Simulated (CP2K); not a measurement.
# NF3 (nitrogen trifluoride) at HF/STO-3G

Aim: the vertical ionisation energy of NF3 (nitrogen trifluoride) at HF/STO-3G, from 2 runs. 

Program for the calculation: CP2K 2026.2.

### Step 1. The molecule

The species is NF3 (4 atoms), meant as a singlet with charge 0. SMILES: `FN(F)F`. The coordinates come from a PBE0-D4/def2-TZVP relaxation.

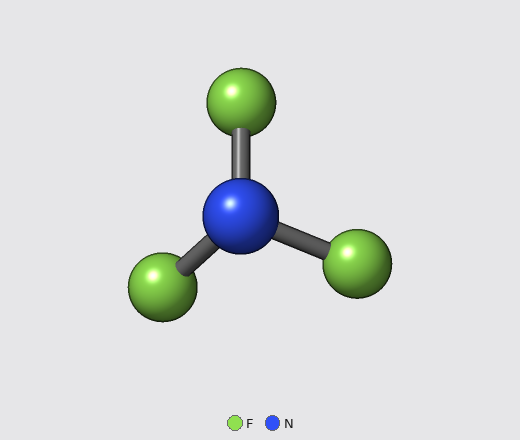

The structure, seen from a chosen angle (fluorine green, nitrogen blue).

### Step 2. A single-point energy at HF/STO-3G

mol.inp

```
&GLOBAL
   PROJECT_NAME mol
   RUN_TYPE ENERGY
   PRINT_LEVEL MEDIUM
&END GLOBAL

&FORCE_EVAL
   METHOD Quickstep
   &DFT
      BASIS_SET_FILE_NAME ./sto_3g.basis
      POTENTIAL_FILE_NAME POTENTIAL
      ! Quickstep
      &QS
         METHOD GAPW
         EPS_DEFAULT 1.0E-10
      &END QS
      &MGRID
         CUTOFF 280
         REL_CUTOFF 50
         NGRIDS 4
      &END MGRID
      ! cluster boundary conditions
      &POISSON
         PERIODIC NONE
         POISSON_SOLVER MULTIPOLE
      &END POISSON
      &SCF
         SCF_GUESS ATOMIC
         EPS_SCF 1.0E-07
         MAX_SCF 150
         ADDED_MOS 10
         &DIAGONALIZATION
            ALGORITHM STANDARD
         &END DIAGONALIZATION
         &MIXING
            METHOD DIRECT_P_MIXING
            ALPHA 0.4
         &END MIXING
      &END SCF
      ! exchange and correlation
      &XC
         &XC_FUNCTIONAL NONE
         &END XC_FUNCTIONAL
         ! exact exchange
         &HF
            FRACTION 1
            &SCREENING
               EPS_SCHWARZ 1.0E-10
            &END SCREENING
            &MEMORY
               MAX_MEMORY 1050
            &END MEMORY
         &END HF
      &END XC
      &PRINT
         &MOMENTS
            PERIODIC F
            REFERENCE COM
            MAX_MOMENT 1
         &END MOMENTS
         &MO ON
            ENERGIES T
            OCCUPATION_NUMBERS T
            NDIGITS 6
            &EACH
               QS_SCF 0
            &END EACH
            ADD_LAST NUMERIC
         &END MO
         &LOWDIN ON
         &END LOWDIN
         &HIRSHFELD OFF
         &END HIRSHFELD
      &END PRINT
   &END DFT
   &SUBSYS
      &CELL
         ABC 8.3 9.1 8.6
         PERIODIC NONE
      &END CELL
      &COORD
         F      0.614010     0.000340     1.066930
         N      0.353420    -0.074150    -0.266250
         F     -0.636280    -1.006490    -0.312240
         F     -0.331150     1.080310    -0.488440
      &END COORD
      &TOPOLOGY
         &CENTER_COORDINATES
         &END CENTER_COORDINATES
      &END TOPOLOGY
      &KIND F
         BASIS_SET STO-3G
         POTENTIAL ALL
         LEBEDEV_GRID 194
         RADIAL_GRID 100
      &END KIND
      &KIND N
         BASIS_SET STO-3G
         POTENTIAL ALL
         LEBEDEV_GRID 194
         RADIAL_GRID 100
      &END KIND
   &END SUBSYS
&END FORCE_EVAL
```

Command:

```bash
OMP_NUM_THREADS=1 cp2k.psmp -i mol.inp > mol.out 2>&1
```

The program printed:

```text
CP2K| version string:                                       CP2K version 2026.2
 CP2K| Input file name                                                   mol.inp

 GLOBAL| Basis set file name                                      ./sto_3g.basis
 GLOBAL| Potential file name                                           POTENTIAL
 GLOBAL| Coordinate file name                                      __STD_INPUT__
 GLOBAL| Method name                                                        CP2K
 GLOBAL| Project name                                                        mol
 GLOBAL| Run type                                                         ENERGY
 GLOBAL| FFT library                                                       FFTW3
 GLOBAL| Diagonalization library                                       ScaLAPACK
 GLOBAL| Global print level                                               MEDIUM
 GLOBAL| Total number of message passing processes                             1
 GLOBAL| Number of threads for this process                                    1
 GLOBAL| CPU model name                                                  UNKNOWN

 CELL| Volume [angstrom^3]:                                           649.558000
 CELL| Vector a [angstrom]:       8.300     0.000     0.000   |a| =     8.300000
 CELL| Vector b [angstrom]:       0.000     9.100     0.000   |b| =     9.100000
 CELL| Vector c [angstrom]:       0.000     0.000     8.600   |c| =     8.600000
 CELL| Angle (b,c), alpha [degree]:                                    90.000000
 CELL| Angle (a,c), beta  [degree]:                                    90.000000
 CELL| Angle (a,b), gamma [degree]:                                    90.000000
 CELL| Numerically orthorhombic:                                             YES
 CELL| Periodicity                                                          NONE

 GENERATE|  Preliminary Number of Bonds generated:                             0
 GENERATE|  Achieved consistency in connectivity generation.

 PW_GRID| Information for grid number                                          1
 PW_GRID| Cutoff [a.u.]                                                     38.4
 PW_GRID| spherical cutoff:                                                   NO
 PW_GRID|   Bounds   1              0      49                Points:          50
 PW_GRID|   Bounds   2              0      49                Points:          50
 PW_GRID|   Bounds   3              0      49                Points:          50
 PW_GRID| Volume element (a.u.^3)  0.3507E-01     Volume (a.u.^3)      4383.4347
 PW_GRID| Grid span                                                    HALFSPACE

 *** WARNING in qs_environment.F:2210 :: More added MOs requested than     ***
 *** available. The full set of unoccupied MOs will be used. Use           ***
 *** 'ADDED_MOS -1' to always use all available MOs and to get rid of this ***
 *** warning.                                                              ***

 DFT| Spin restricted Kohn-Sham (RKS) calculation                            RKS
 DFT| Multiplicity                                                             1
 DFT| Number of spin states                                                    1
 DFT| Charge                                                                   0
 DFT| Self-interaction correction (SIC)                                       NO
 DFT| Cutoffs: density                                              1.000000E-10
 DFT|          gradient                                             1.000000E-10
 DFT|          tau                                                  1.000000E-10
 DFT|          cutoff_smoothing_range                               0.000000E+00
 DFT| XC density smoothing                                                  NONE
 DFT| XC derivatives                                                          PW

 FUNCTIONAL| NO EXCHANGE-CORRELATION FUNCTIONAL USED.

 QS| Method:                                                                GAPW
 QS| Density plane wave grid type                        NON-SPHERICAL FULLSPACE
 QS| Number of grid levels:                                                    4
 QS| Density cutoff [a.u.]:                                                140.0
 QS| Multi grid cutoff [a.u.]: 1) grid level                               140.0
 QS|                           2) grid level                                46.7
 QS|                           3) grid level                                15.6
 QS|                           4) grid level                                 5.2
 QS| Grid level progression factor:                                          3.0
 QS| Relative density cutoff [a.u.]:                                        25.0
 QS| Interaction thresholds: eps_pgf_orb:                                1.0E-05
 QS|                         eps_filter_matrix:                          0.0E+00
 QS|                         eps_core_charge:                            1.0E-12
 QS|                         eps_rho_gspace:                             1.0E-10
 QS|                         eps_rho_rspace:                             1.0E-10
 QS|                         eps_gvg_rspace:                             1.0E-05
 QS|                         eps_ppl:                                    1.0E-02
 QS|                         eps_ppnl:                                   1.0E-07
 QS| GAPW|      One center basis from orbital basis primitives
 QS| GAPW|                   eps_fit:                                    1.0E-04
 QS| GAPW|                   eps_iso:                                    1.0E-12
 QS| GAPW|                   eps_svd:                                    1.0E-08
 QS| GAPW|                   eps_cpc:                                    1.0E-10
[... 183 lines left out ...]
                  Iteration          Convergence                     Energy [au]
[... 3 lines left out ...]
 Energy components [Hartree]           Total Energy ::          -97.574190338476
                                        Band Energy ::          -48.886856883155
                                     Kinetic Energy ::           97.065750452323
                                   Potential Energy ::         -194.639940790798
[... 1 line left out ...]
                                        Core Energy ::         -138.652509926495
                                          XC Energy ::           -9.817740749366
                                     Coulomb Energy ::           50.896060337386
[... 21 lines left out ...]
                  Iteration          Convergence                     Energy [au]
[... 3 lines left out ...]
 Energy components [Hartree]           Total Energy ::          -53.276004673390
                                        Band Energy ::          -28.559935824668
                                     Kinetic Energy ::           53.664073138994
                                   Potential Energy ::         -106.940077812384
[... 1 line left out ...]
                                        Core Energy ::          -73.662419032170
                                          XC Energy ::           -6.291889939676
                                     Coulomb Energy ::           26.678304298456
[... 22 lines left out ...]
  Step     Update method      Time    Convergence         Total energy    Change
[... 1 line left out ...]
  Decoupling Energy:                                               0.0000002154
[... 2 lines left out ...]
  Decoupling Energy:                                               0.0000363098
[... 1 line left out ...]
  Decoupling Energy:                                               0.0000281871
[... 1 line left out ...]
  Decoupling Energy:                                               0.0000081937
[... 1 line left out ...]
  Decoupling Energy:                                              -0.0000004694
[... 1 line left out ...]
  Decoupling Energy:                                               0.0000005269
[... 1 line left out ...]
  Decoupling Energy:                                               0.0000055974
[... 1 line left out ...]
  Decoupling Energy:                                               0.0000112513
[... 1 line left out ...]
  Decoupling Energy:                                               0.0000278546
[... 1 line left out ...]
  Decoupling Energy:                                               0.0000282244
[... 1 line left out ...]
  Decoupling Energy:                                               0.0000278071
[... 1 line left out ...]
  Decoupling Energy:                                               0.0000279549
[... 1 line left out ...]
  Decoupling Energy:                                               0.0000279741
[... 1 line left out ...]
  Decoupling Energy:                                               0.0000279685
[... 1 line left out ...]
  Decoupling Energy:                                               0.0000279684
[... 1 line left out ...]
  Decoupling Energy:                                               0.0000279684
[... 1 line left out ...]
  Decoupling Energy:                                               0.0000279685
[... 2 lines left out ...]
  *** SCF run converged in    17 steps ***

  Electronic density on regular grids:        -24.8575521655        9.1424478345
  Core density on regular grids:               34.0000000000        0.0000000000
  Hard and soft densities (Lebedev):          -35.9433640166      -26.8008484949
  Total Rho_soft + Rho1_hard - Rho1_soft      -34.0000676872
  Total charge density (r-space):              -0.0000676872
  Total Rho_soft + Rho0_soft (g-space):        -0.0000679284

  Overlap energy of the core charge distribution:               0.00000000009658
  Self energy of the core charge distribution:               -361.48974579757913
  Core Hamiltonian energy:                                    -18.75118560427972
  Hartree energy:                                              53.20792613232153
  Exchange-correlation energy:                                  0.00000000000000
  Hartree-Fock Exchange energy:                               -37.15301278693964

  GAPW| Exc from hard and soft atomic rho1:                     0.00000000000000
  GAPW| local Eh = 1 center integrals:                         16.43515586015877

  Total energy:                                              -347.75086219622165

 MO| EIGENVALUES AND OCCUPATION NUMBERS
 MO|
 MO|  Index      Eigenvalue [a.u.]        Eigenvalue [eV]             Occupation
 MO|      1             -26.040189            -708.589567               2.000000
 MO|      2             -26.040092            -708.586946               2.000000
 MO|      3             -26.040085            -708.586738               2.000000
[... 16 lines of this table left out ...]
 MO|     20               0.494534              13.456965               0.000000
 MO| Sum:                                                              34.000000
 MO| E(Fermi):           -0.390032 a.u.        -10.613317 eV
 MO| Band gap:            0.860458 a.u.         23.414249 eV

 !-----------------------------------------------------------------------------!
                     Mulliken Population Analysis

 #  Atom  Element  Kind  Atomic population                           Net charge
       1     F        1          9.059780                             -0.059780
       2     N        2          6.820874                              0.179126
       3     F        1          9.059666                             -0.059666
       4     F        1          9.059680                             -0.059680
 # Total charge                             34.000000                  0.000000

 !-----------------------------------------------------------------------------!

 LOWDIN POPULATION ANALYSIS

 #  Atom  Element  Kind  Atomic population                           Net charge
       1     F        1          9.046549                             -0.046549
       2     N        2          6.860550                              0.139450
       3     F        1          9.046446                             -0.046446
       4     F        1          9.046455                             -0.046455
 # Total charge                             34.000000                 -0.000000

 ELECTRIC/MAGNETIC MOMENTS
  Reference Point [Bohr]              7.81645197      8.53836036      7.61460115
  Charges
    Electronic=    -34.00000000    Core=    34.00000000    Total=     0.00000000
  Dipoles are based on the traditional operator.
  Dipole moment [Debye]
    X= -0.3085245E+00 Y=  0.6462777E-01 Z=  0.2315982E+00  Total=      0.3911545

 ENERGY| Total FORCE_EVAL ( QS ) energy [hartree]           -347.750862196221647

 MEMORY| Estimated peak process memory [MiB]                                 404

 -------------------------------------------------------------------------------
 ----                             MULTIGRID INFO                            ----
 -------------------------------------------------------------------------------
 count for grid        1:           1195          cutoff [a.u.]          140.00
 count for grid        2:            194          cutoff [a.u.]           46.67
 count for grid        3:             33          cutoff [a.u.]           15.56
 count for grid        4:              0          cutoff [a.u.]            5.19
 total gridlevel count  :           1422

 -------------------------------------------------------------------------------
 -                                                                             -
 -                                T I M I N G                                  -
 -                                                                             -
 -------------------------------------------------------------------------------
 SUBROUTINE                       CALLS  ASD         SELF TIME        TOTAL TIME
                                MAXIMUM       AVERAGE  MAXIMUM  AVERAGE  MAXIMUM
 CP2K                                 1  1.0    0.010    0.010    3.373    3.373
 qs_energies                          1  2.0    0.000    0.000    3.147    3.147
 scf_env_do_scf                       1  3.0    0.000    0.000    3.041    3.041
 scf_env_do_scf_inner_loop           17  4.0    0.001    0.001    3.041    3.041
 fft_wrap_pw1pw2                    192  9.3    0.002    0.002    2.250    2.250
 fft_wrap_pw1pw2_140                 87 10.2    0.020    0.020    2.104    2.104
 qs_ks_update_qs_env                 17  5.0    0.000    0.000    2.052    2.052
 rebuild_ks_matrix                   17  6.0    0.000    0.000    2.051    2.051
 qs_ks_build_kohn_sham_matrix        17  7.0    0.002    0.002    2.051    2.051
 fft3d_s                            193 11.3    1.404    1.404    1.413    1.413
 qs_rho_update_rho_low               18  5.0    0.000    0.000    1.059    1.059
 calculate_rho_elec                  18  6.0    0.044    0.044    1.056    1.056
 density_rs2pw                       18  7.0    0.001    0.001    0.973    0.973
 pw_gather_s                        106 10.8    0.643    0.643    0.643    0.643
 sum_up_and_integrate                17  8.0    0.000    0.000    0.603    0.603
 -------------------------------------------------------------------------------

 -------------------------------------------------------------------------------
```

Run time: 3.9 s. Hardware: 1 thread of Arm Neoverse V1, shared host; peak memory 0.39 GiB.

[end of part 1 of 2]
